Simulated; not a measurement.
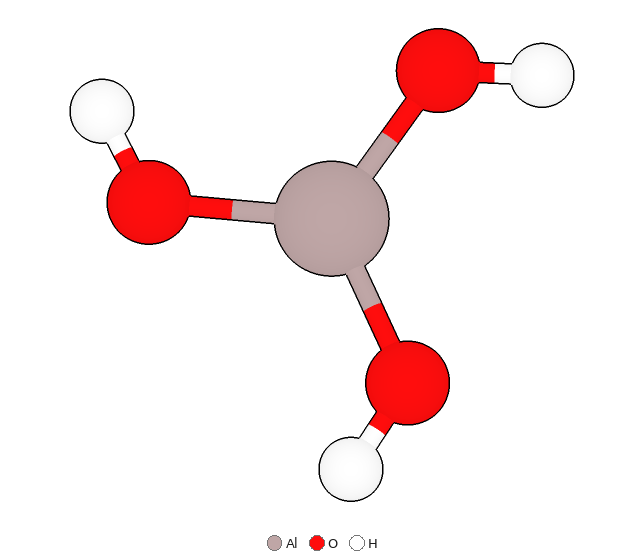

A ball-and-stick model of a molecule.

The computed structure is the end point of a PBE0-D4/def2-TZVP optimisation.

Identify the structure.

It has 7 atoms: 1 aluminium, 3 hydrogen and 3 oxygen (AlH3O3). The point group is C3h. All atoms lie on one plane. Coordination: 1 Al trigonal planar; 3 O bent.

More results for the same structure follow; atom numbers are the same in all pictures, views and colours differ.

**Shape**

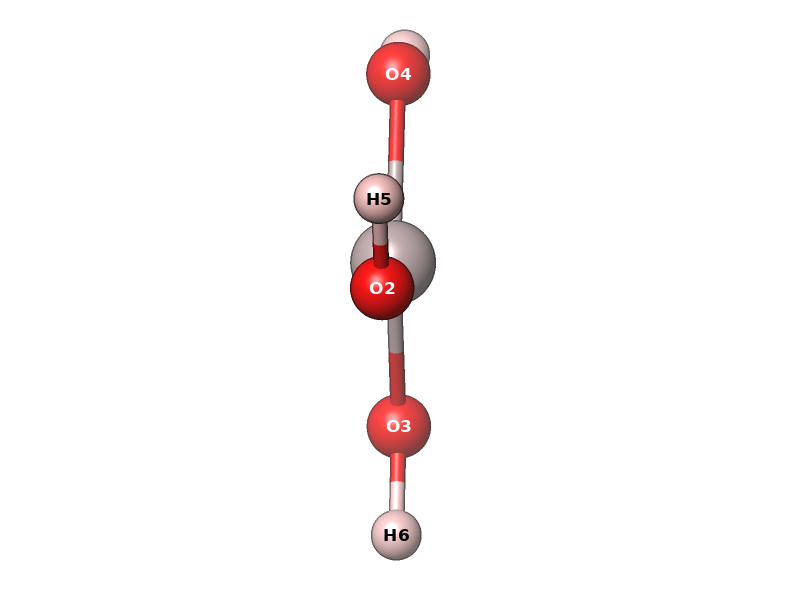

Al1 lies behind O2. The molecule seen nearly along the O2–Al1 bond, O2 in front. Distant atoms are faded towards the background colour.

**What is the torsion angle H5–O2–Al1–O3? The sign is positive where the front bond must turn clockwise to cover the back bond.**

180°, antiperiplanar (anti).

**Vibrations**

Harmonic vibrations computed with RKS PBE0-D4/def2-TZVP at a stationary point of the same level.

**List the wavenumbers.**

15 modes: 223, 223, 283, 324, 354, 354, 638, 653, 654, 714, 946, 946, 3965, 3965, 3966 cm⁻¹.

**Electronic properties**

Method: RKS PBE0-D4/def2-TZVP.

**Give the dispersion correction at this level.**

−8.2 kJ/mol.

**Charges**

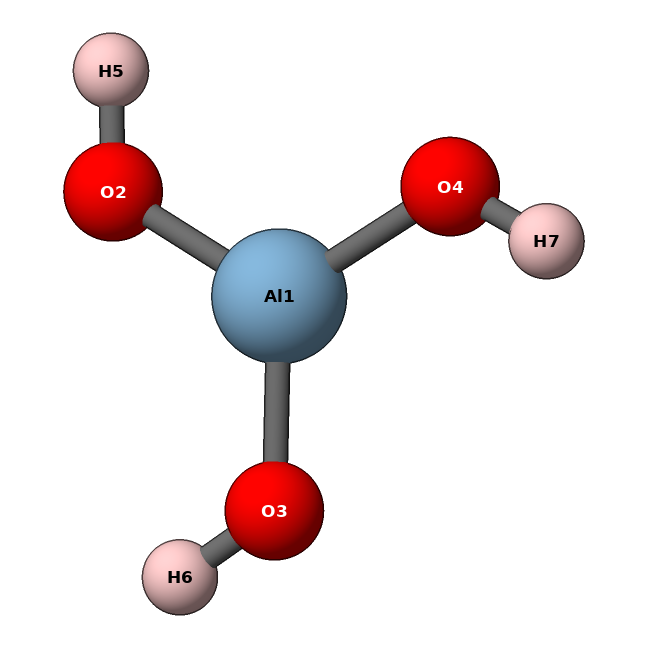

The questions are on Mulliken charges. Properties computed with RKS PBE0-D4/def2-TZVP.

List the Mulliken charges.

```tsv
atom	value (e)
Al1	0.71
O2	−0.56
O3	−0.56
O4	−0.56
H5	0.32
H6	0.32
H7	0.32
```

Mulliken values depend strongly on the basis set and can even reverse the polarity of a bond.

Wall-clock times with 7 atoms in the input: PBE0-D4/def2-TZVP relaxation, 12 s; PBE0-D4/def2-TZVP vibrational analysis, 50 s. They ran on 8 threads of Intel Xeon at 2.5 GHz. Launch command: `dft run in.yaml --threads 8 --pin off --events-out ev --progress --plain --max-ram 19148MiB`. This isn't a like-for-like benchmark. The hosts were shared, so the times are rough. The program was a development build.
